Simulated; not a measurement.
## Geometry relaxation of InNH3 (charge +1)

- system: InNH3, charge +1
- method: HF/STO-3G, UHF

The geometry was optimised with HF/STO-3G. Figures and captions count atoms from 1; the log counts them from 0 in places.

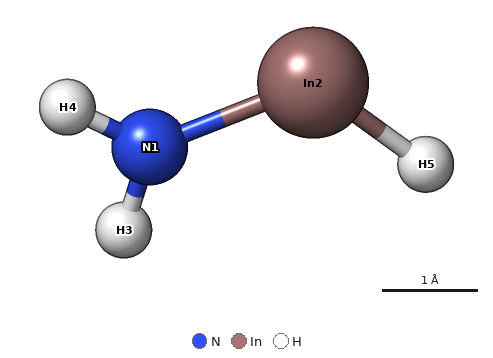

The input geometry (ball-and-stick view, seen at a tilt; atoms are numbered from 1 in the order of the input). Sticks mark near contacts. Bond lengths as drawn: H–In 1.59 Å, H–N 1.02 Å and In–N 1.86 Å.

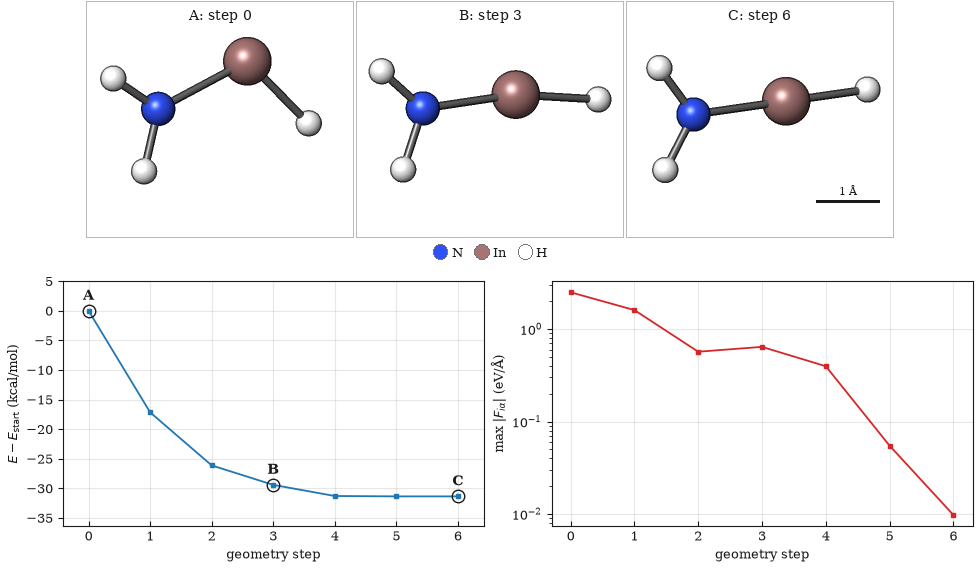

Frames of the relaxation (ball-and-stick view, seen at a tilt) above the curves, on which the letters mark them (the first geometry is step 0 here and step 1 in the log).

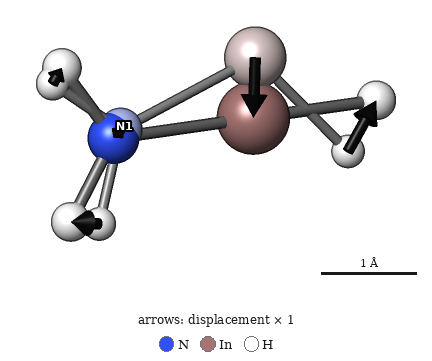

Start (faint) and end (solid) with the displacements as black arrows, at true length (ball-and-stick view, seen at a tilt). The two geometries are laid on each other by the best rigid fit. The energy falls by 31.3 kcal/mol in 6 geometry steps. The largest force component goes from 2.5 to 0.0098 eV/Å. The largest moves after the best rigid fit, 0.64 Å, are those of In2 and H5. By element the largest moves are In 0.64 Å, H 0.64 Å, N 0.12 Å. Among the contacts that change: N1–In2 1.857 → 1.800 Å, In2–H5 1.587 → 1.583 Å. Among the angles that change: N1–In2–H5 117.3° → 180.0°. (Atoms are counted from 1 in the order of the input.)

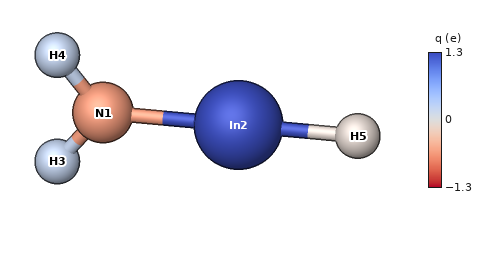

Mulliken charges, as the colour of each atom (ball-and-stick view, seen at a tilt; atoms are numbered from 1 in the order of the input). By element: N −0.63, In +1.28 and H −0.08 to +0.21 e.

These pictures come from the run below.

The input:
```yaml
crystal:
  periodic: [false, false, false]
  atoms:
    - {symbol: N, position_ang: [-0.146036, -0.679181, 0.153358]}
    - {symbol: In, position_ang: [0.751811, 0.939513, 0.302528]}
    - {symbol: H, position_ang: [-0.886641, -0.911567, -0.509639]}
    - {symbol: H, position_ang: [-0.005087, -1.519175, 0.712996]}
    - {symbol: H, position_ang: [0.335853, 2.096510, -0.700743]}
basis:
  gaussian:
    orbitals: STO-3G
total_charge: 1
magnetization:
  spin_polarized: true
  initial_magnetization: 0
hamiltonian:
  xc: hf
relax: {}
```

Launched with:
```bash
dft run job.yaml --threads 1 --pin off --max-ram 3480MiB --events-out events.jsonl --progress --plain --runs-dir runs
```

Output:
```
The last accepted step is kept in runs//last_step.txt (removed where the run ends without a failure and the disk answers)
Functional definition: HF
  name "HF"
  exchange = exact_x
  correlation = 0
489 factors; integrals over basis functions are off by at most 2.1e-5 eV
mean field evaluation 1: about -156139.6204 eV, gradient 2.3e1 eV
mean field evaluation 2: about -156139.6475 eV, gradient 2.3e1 eV
mean field evaluation 4: about -156143.7600 eV, gradient 1.1e0 eV
mean field evaluation 8: about -156143.7757 eV, gradient 2.7e-2 eV
mean field evaluation 16: about -156142.9810 eV, gradient 2.5e-5 eV
mean field -156143.77570946 eV, -5738.1779192701 hartree, gradient 5.2e-5 eV, S^2 0.000000; 1 other end points of the search recorded, 0 dependent functions left out
the calculation of the forces begins
reference -156143.77570946 eV, -5738.1779192701 hartree; 29, 29 occupied and 6, 6 virtual orbitals, 489 factors
relax step   1: F+E_penalty+E_count = -156143.77570946 eV  Δ(F+E_penalty+E_count) = +0.000e0 eV  max|allowed force component| = 2.503e0 eV/Å  Δτ_max = 0.0000 Å  (66 SCF iters, accepted)
these checks for a lower state are left out or cut short: starts, cluster_reference, orbital_swaps, neighbouring_geometries, increment
489 factors; integrals over basis functions are off by at most 2.6e-5 eV
mean field -156144.51948711 eV, -5738.2052525948 hartree, gradient 8.6e-5 eV, S^2 0.000000; 1 other end points of the search recorded, 0 dependent functions left out
the calculation of the forces begins
reference -156144.51948711 eV, -5738.2052525948 hartree; 29, 29 occupied and 6, 6 virtual orbitals, 489 factors
relax step   2: F+E_penalty+E_count = -156144.51948711 eV  Δ(F+E_penalty+E_count) = -7.438e-1 eV  max|allowed force component| = 1.606e0 eV/Å  Δτ_max = 0.1950 Å  (45 SCF iters, accepted)
these checks for a lower state are left out or cut short: starts, cluster_reference, orbital_swaps, neighbouring_geometries, increment
489 factors; integrals over basis functions are off by at most 3.4e-5 eV
mean field evaluation 32: about -156144.8666 eV, gradient 3.1e-4 eV
mean field -156144.90796104 eV, -5738.2195287481 hartree, gradient 8.0e-5 eV, S^2 0.000000; 0 other end points of the search recorded, 0 dependent functions left out
the calculation of the forces begins
reference -156144.90796104 eV, -5738.2195287481 hartree; 29, 29 occupied and 6, 6 virtual orbitals, 489 factors
relax step   3: F+E_penalty+E_count = -156144.90796104 eV  Δ(F+E_penalty+E_count) = -3.885e-1 eV  max|allowed force component| = 5.697e-1 eV/Å  Δτ_max = 0.1948 Å  (28 SCF iters, accepted)
these checks for a lower state are left out or cut short: starts, cluster_reference, orbital_swaps, neighbouring_geometries, increment
489 factors; integrals over basis functions are off by at most 3.1e-5 eV
mean field -156145.05050912 eV, -5738.2247672934 hartree, gradient 6.9e-5 eV, S^2 0.000000; 0 other end points of the search recorded, 0 dependent functions left out
the calculation of the forces begins
reference -156145.05050912 eV, -5738.2247672934 hartree; 29, 29 occupied and 6, 6 virtual orbitals, 489 factors
relax step   4: F+E_penalty+E_count = -156145.05050912 eV  Δ(F+E_penalty+E_count) = -1.425e-1 eV  max|allowed force component| = 6.429e-1 eV/Å  Δτ_max = 0.1736 Å  (27 SCF iters, accepted)
these checks for a lower state are left out or cut short: starts, cluster_reference, orbital_swaps, neighbouring_geometries, increment
489 factors; integrals over basis functions are off by at most 2.1e-5 eV
mean field -156145.13199285 eV, -5738.2277617653 hartree, gradient 6.7e-5 eV, S^2 0.000000; 0 other end points of the search recorded, 0 dependent functions left out
the calculation of the forces begins
reference -156145.13199285 eV, -5738.2277617653 hartree; 29, 29 occupied and 6, 6 virtual orbitals, 489 factors
relax step   5: F+E_penalty+E_count = -156145.13199285 eV  Δ(F+E_penalty+E_count) = -8.148e-2 eV  max|allowed force component| = 3.970e-1 eV/Å  Δτ_max = 0.1529 Å  (27 SCF iters, accepted)
these checks for a lower state are left out or cut short: starts, cluster_reference, orbital_swaps, neighbouring_geometries, increment
489 factors; integrals over basis functions are off by at most 2.1e-5 eV
mean field -156145.13472880 eV, -5738.2278623096 hartree, gradient 6.8e-5 eV, S^2 0.000000; 0 other end points of the search recorded, 0 dependent functions left out
the calculation of the forces begins
reference -156145.13472880 eV, -5738.2278623096 hartree; 29, 29 occupied and 6, 6 virtual orbitals, 489 factors
relax step   6: F+E_penalty+E_count = -156145.13472880 eV  Δ(F+E_penalty+E_count) = -2.736e-3 eV  max|allowed force component| = 5.491e-2 eV/Å  Δτ_max = 0.0144 Å  (23 SCF iters, accepted)
these checks for a lower state are left out or cut short: starts, cluster_reference, orbital_swaps, neighbouring_geometries, increment
489 factors; integrals over basis functions are off by at most 2.1e-5 eV
mean field -156145.13485454 eV, -5738.2278669308 hartree, gradient 6.7e-5 eV, S^2 0.000000; 0 other end points of the search recorded, 0 dependent functions left out
the calculation of the forces begins
reference -156145.13485454 eV, -5738.2278669308 hartree; 29, 29 occupied and 6, 6 virtual orbitals, 489 factors
relax step   7: F+E_penalty+E_count = -156145.13485454 eV  Δ(F+E_penalty+E_count) = -1.257e-4 eV  max|allowed force component| = 9.769e-3 eV/Å  Δτ_max = 0.0019 Å  (24 SCF iters, accepted)
489 factors; integrals over basis functions are off by at most 2.1e-5 eV
mean field evaluation 64: about -156141.5316 eV, gradient 2.2e1 eV
mean field -156145.13485454 eV, -5738.2278669308 hartree, gradient 6.7e-5 eV, S^2 0.000000; 1 other end points of the search recorded, 0 dependent functions left out
the calculation of the forces begins
reference -156145.13485454 eV, -5738.2278669308 hartree; 29, 29 occupied and 6, 6 virtual orbitals, 489 factors
Total energy: -156145.13485454 eV, -5738.2278669308 hartree
Atom 0 at    -0.222128    -0.763998     0.115285 Å, force     0.003446     0.009769    -0.001336 eV/Å
Atom 1 at     0.304090     0.934684    -0.164985 Å, force     0.000743     0.002289    -0.000147 eV/Å
Atom 2 at    -0.944871    -1.267334    -0.396338 Å, force    -0.006519    -0.003901    -0.004897 eV/Å
Atom 3 at     0.146096    -1.405291     0.815745 Å, force     0.003415    -0.004723     0.005927 eV/Å
Atom 4 at     0.766714     2.428039    -0.411207 Å, force    -0.001084    -0.003434     0.000453 eV/Å
Dipole moment:    -0.018424    -0.059492     0.009750 e Å
```

Trajectory as extended XYZ (Å, eV, eV/Å), 7 frames, from step=1 to step=7:
```
5
Properties=species:S:1:pos:R:3:forces:R:3 step=1 energy=-156143.77571
N    -0.1460   -0.6792    0.1534    1.4812  -0.0409   1.5751
In    0.7518    0.9395    0.3025   -2.5034  -1.2408  -2.0190
H    -0.8866   -0.9116   -0.5096    0.0494   0.5111  -0.1987
H    -0.0051   -1.5192    0.7130   -0.0795  -0.1330  -0.0188
H     0.3359    2.0965   -0.7007    1.0523   0.9036   0.6614
5
Properties=species:S:1:pos:R:3:forces:R:3 step=2 energy=-156144.51949
N    -0.1411   -0.7356    0.1862    0.7940   0.4772   0.5996
In    0.6234    0.9181    0.1783   -1.6063  -0.4572  -1.4614
H    -0.8810   -0.9464   -0.4867    0.0374   0.0019   0.0383
H     0.0068   -1.5670    0.7489   -0.0153  -0.1767   0.0703
H     0.4418    2.2570   -0.6682    0.7902   0.1548   0.7532
5
Properties=species:S:1:pos:R:3:forces:R:3 step=3 energy=-156144.90796
N    -0.1385   -0.7588    0.2004   -0.0994  -0.0656  -0.0719
In    0.4855    0.9013    0.0418   -0.2829   0.5568  -0.5697
H    -0.8804   -0.9940   -0.4628   -0.0258  -0.3990   0.1683
H     0.0331   -1.5738    0.7798    0.0492  -0.0636   0.0826
H     0.5503    2.3514   -0.6007    0.3589  -0.0287   0.3907
5
Properties=species:S:1:pos:R:3:forces:R:3 step=4 energy=-156145.05051
N    -0.1621   -0.7781    0.1857   -0.4977   0.2380  -0.6429
In    0.3787    0.9253   -0.0820    0.0257   0.0604  -0.0018
H    -0.9106   -1.1178   -0.4340    0.2965  -0.1324   0.3777
H     0.0726   -1.5498    0.8091    0.1713   0.2828   0.0427
H     0.6713    2.4465   -0.5204    0.0041  -0.4487   0.2244
5
Properties=species:S:1:pos:R:3:forces:R:3 step=5 energy=-156145.13199
N    -0.2173   -0.7601    0.1184   -0.1212  -0.3970   0.0677
In    0.3099    0.9312   -0.1572    0.0778   0.2863  -0.0585
H    -0.9415   -1.2625   -0.3952    0.0232   0.1073  -0.0285
H     0.1374   -1.4182    0.8129    0.0506   0.1391  -0.0152
H     0.7614    2.4357   -0.4204   -0.0303  -0.1357   0.0345
5
Properties=species:S:1:pos:R:3:forces:R:3 step=6 energy=-156145.13473
N    -0.2227   -0.7630    0.1166   -0.0220  -0.0392  -0.0197
In    0.3030    0.9343   -0.1655    0.0220   0.0549  -0.0020
H    -0.9438   -1.2684   -0.3958   -0.0079   0.0159  -0.0097
H     0.1456   -1.4065    0.8146    0.0217   0.0043   0.0270
H     0.7677    2.4296   -0.4114   -0.0138  -0.0359   0.0044
5
Properties=species:S:1:pos:R:3:forces:R:3 step=7 energy=-156145.13486
N    -0.2221   -0.7640    0.1153    0.0034   0.0098  -0.0013
In    0.3041    0.9347   -0.1650    0.0007   0.0023  -0.0001
H    -0.9449   -1.2673   -0.3963   -0.0065  -0.0039  -0.0049
H     0.1461   -1.4053    0.8157    0.0034  -0.0047   0.0059
H     0.7667    2.4280   -0.4112   -0.0011  -0.0034   0.0005
```

Key numbers:

```tsv
quantity	value
outcome	converged
total energy	−5738.227867 hartree
basis functions	35
largest force	0.010 eV/Å
SCF solution under orbital rotations	stable
hardware	1 thread of Intel Xeon (Sapphire Rapids), 64 GiB of memory available, shared host
wall time	6 s
peak memory	0.12 GiB
```
